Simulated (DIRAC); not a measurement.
# BeH+ at PBE0/dyall-cv2z (sfX2C, uncontracted yes)

Aim: a point of an energy scan of BeH+. 

Program for the calculation: DIRAC 26.1 (patched).

20 further runs of the same task are left out: 1 that didn't finish, 19 set aside as unsound or not needed.

**1. The system as given**

BeH+ has 2 atoms, charge +1, and is taken as a singlet.

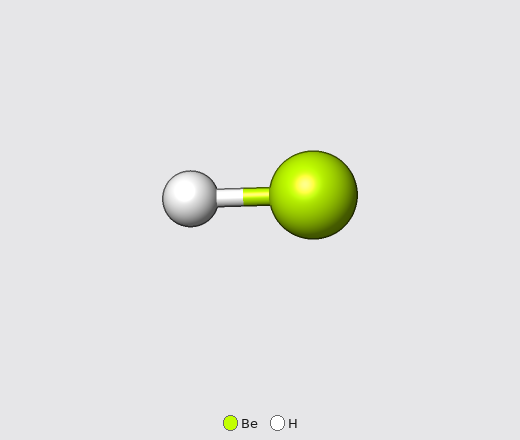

The structure, seen from a chosen angle (beryllium green, hydrogen white).

**2. A point of an energy scan at PBE0/dyall-cv2z (sfX2C, uncontracted yes)**

Input file mol.mol:

```
INTGRL
BeH

C   2  1           A
        4.    1
Be        0.00000000      0.00000000      0.00000000
LARGE BASIS dyall.cv2z
        1.    1
H         0.00000000      0.00000000      1.29786384
LARGE BASIS dyall.cv2z
FINISH
```

Input file scf.inp:

```
**DIRAC
.TITLE
 PBE0 on BeH
.WAVE FUNCTION
**HAMILTONIAN
.X2C
.SPINFREE
.DFT
PBE0
**INTEGRALS
*READIN
.UNCONTRACT
**WAVE FUNCTION
.SCF
*END OF
```

Run with:

```console
pam --inp=scf.inp --mol=mol.mol --noarch --mw=122 --aw=276
```

Standard output:

```text
SCF - CYCLE
                                   -----------

* Convergence on norm of error vector (gradient).
  Desired convergence:1.000D-07
  Allowed convergence:1.000D-06

* ERGVAL - convergence in total energy
* FCKVAL - convergence in maximum change in total Fock matrix
* EVCVAL - convergence in error vector (gradient)
--------------------------------------------------------------------------------------------------------------------------------
           Energy               ERGVAL    FCKVAL    EVCVAL      Conv.acc    CPU          Integrals
--------------------------------------------------------------------------------------------------------------------------------
It.    1    -7.456622848248      0.00D+00  0.00D+00  0.00D+00               0.00604001s   Atom. scrpot
It.    2    -14.88390275396      7.43D+00 -4.19D-01  4.20D-01               0.20800000s   LL
It.    3    -14.91409243282      3.02D-02 -1.72D-01  9.56D-02   DIIS   2    0.10600000s   LL
It.    4    -14.91819076863      4.10D-03  5.55D-02  2.01D-02   DIIS   3    0.10300000s   LL
It.    5    -14.91838729839      1.97D-04 -9.66D-03  9.07D-04   DIIS   4    0.10100000s   LL
It.    6    -14.91838751218      2.14D-07 -1.67D-04  1.72D-04   DIIS   5    0.10200000s   LL
It.    7    -14.91838752247      1.03D-08  3.62D-05  2.85D-05   DIIS   6    0.10200000s   LL
It.    8    -14.91838752284      3.68D-10  6.44D-06  1.94D-06   DIIS   7    0.12900000s   LL
It.    9    -14.91838752284      2.79D-12  1.58D-07  1.05D-07   DIIS   8    0.14400000s   LL
It.   10    -14.91838752284      2.77D-13  1.12D-08  2.24D-09   DIIS   8    0.10100000s   LL
--------------------------------------------------------------------------------------------------------------------------------
* Convergence after   10 iterations.
      No 2-ints    :    0.00700000s
      LL           :    0.12177778s

                                   TOTAL ENERGY
                                   ------------

   Charge of molecule : 1

   Electronic energy                        :    -16.549305017375598

   Other contributions to the total energy
   Nuclear repulsion energy                 :      1.630917494531630

   Sum of all contributions to the energy
   Total energy                             :    -14.918387522843968

                                   Eigenvalues
                                   -----------

* Boson symmetry A1
  * Closed shell, f = 1.0000
   -4.495048110131  ( 2)      -0.631937006462  ( 2)
  * Virtual eigenvalues, f = 0.0000
   -0.387893908801  ( 2)      -0.095976218345  ( 2)      -0.068972516352  ( 2)      -0.052755566714  ( 2)       0.155101430215  ( 2)
    0.248792285949  ( 2)       0.292196101087  ( 2)       0.534307937853  ( 2)       1.185937658598  ( 2)       1.445428651956  ( 2)
    1.551795821933  ( 2)       2.072693465057  ( 2)       5.452282145775  ( 2)       6.361639411820  ( 2)      11.359121439884  ( 2)
   25.252351779013  ( 2)      30.759930508337  ( 2)      41.245828214407  ( 2)     139.803007994051  ( 2)     155.942069901870  ( 2)
  497.409469253698  ( 2)    2005.317305777096  ( 2)    9842.423853246812  ( 2)

* Boson symmetry B1
  * Virtual eigenvalues, f = 0.0000
   -0.300536257090  ( 2)      -0.072766394805  ( 2)       0.229677794276  ( 2)       0.256205729230  ( 2)       0.918680688675  ( 2)
    1.428297738530  ( 2)       6.284655570210  ( 2)      30.722183592219  ( 2)

* Boson symmetry B2
  * Virtual eigenvalues, f = 0.0000
   -0.300536257090  ( 2)      -0.072766394805  ( 2)       0.229677794276  ( 2)       0.256205729230  ( 2)       0.918680688675  ( 2)
    1.428297738530  ( 2)       6.284655570210  ( 2)      30.722183592219  ( 2)

* Boson symmetry A2
  * Virtual eigenvalues, f = 0.0000
    0.292196101083  ( 2)

* Occupation in fermion symmetry E1
  * Inactive orbitals
      A1   A1
  * Virtual orbitals
      A1   B2   B1   A1   B2   B1   A1   A1   A1   B2   B1   A1   B1   B2   A2   A1   A1   B1
      B2   A1   B2   B1   A1   A1   A1   A1   B2   B1   A1   A1   A1   B2   B1   A1   A1   A1
      A1   A1   A1   A1

* Occupation of subblocks
                       E1 :  A1   B1   B2   A2
  closed shells (f=1.0000):    2    0    0    0
 virtual shells (f=0.0000):   23    8    8    1
tot.num. of pos.erg shells:   25    8    8    1

* HOMO - LUMO gap:

    E(LUMO) :    -0.38789391 au (symmetry A1 )
  - E(HOMO) :    -0.63193701 au (symmetry A1 )
  ------------------------------------------
    gap     :     0.24404310 au

 * Closing HDF5 checkpoint file
    - Checkpoint file contains all required data, can be used for restarts
    - Checkpoint file closed

*****************************************************
********** E N D   of   D I R A C  output  **********
*****************************************************

>>>> Total WALL time used in DIRAC: 1s
```

Run time: 1.4 s. Hardware: 1 thread of Intel Xeon Platinum 8259CL at 2.50GHz (Skylake/Cascade Lake), shared host.

**3. Results**

Level: PBE0/dyall-cv2z (sfX2C, uncontracted yes).

| quantity | value |
| --- | --- |
| total energy | -14.91839 Eh |
| HOMO energy | -17.20 eV |
| LUMO energy | -10.56 eV |
| HOMO–LUMO gap | 6.64 eV |
